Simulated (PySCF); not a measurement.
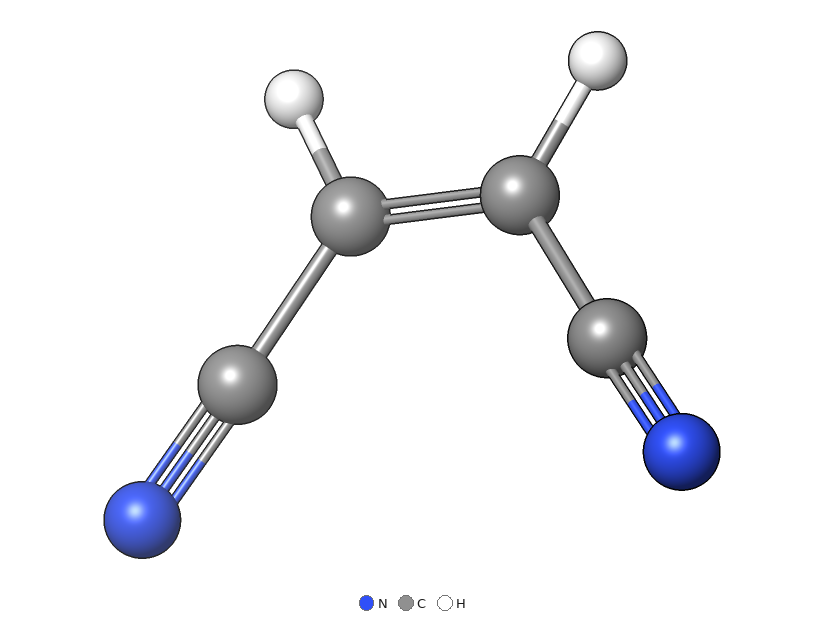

Computed geometry: PBE0-D3(BJ)/def2-SVP optimisation. No frequency run is at hand to confirm it as a minimum. Level of theory: PBE0-D3(BJ)/def2-SVP, gas phase (PySCF 2.14.0).

**Give the rotational constants at this level.**

7.564, 2.588, 1.928 GHz.

The PBE0-D3(BJ)/def2-SVP geometry optimisation behind this (8 atoms in its input) took 13 s on one thread (processor not recorded).
